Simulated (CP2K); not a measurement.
# The C K edge of silacyclobutane in the gas phase

Silacyclobutane (C₃H₈Si) as a free molecule: its C 1s excitations, computed by linear-response time-dependent DFT in CP2K (PBE with 45 % exact exchange, aug-pc-1 basis) at a relaxed geometry; the core level is corrected by the GW2X method. Each line is drawn as a Gaussian of 0.4 eV full width. Dashed lines mark the ionisation thresholds.

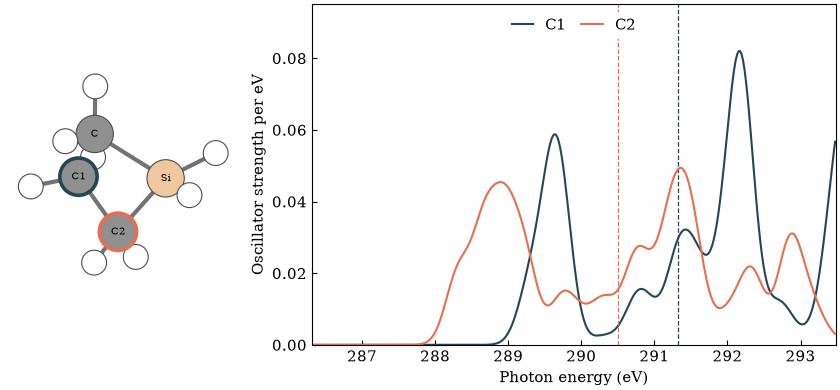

The first maxima lie at 288.9 eV for C2 (bonded to C, Si and two H) and 289.6 eV for C1 (bonded to two C and two H). The level of C1 is the deepest: its ionisation energy, 291.3 eV, exceeds that of C2 by 0.8 eV. C2 stands for two atoms with the same bonds; the curves are for one atom. C 1s lines computed in this way lie anywhere from about right to 2.5 eV too high, depending on the molecule; vibrations are left out. Lines above the threshold stand for a continuum and depend on the basis set.

Cost of the run (CP2K, core-level spectrum, PBEh(45%), all-electron, C3H8Si, 12 atoms, basis aug-pc-1): 28 s of wall time on 2 threads of Arm Neoverse V1, shared host.
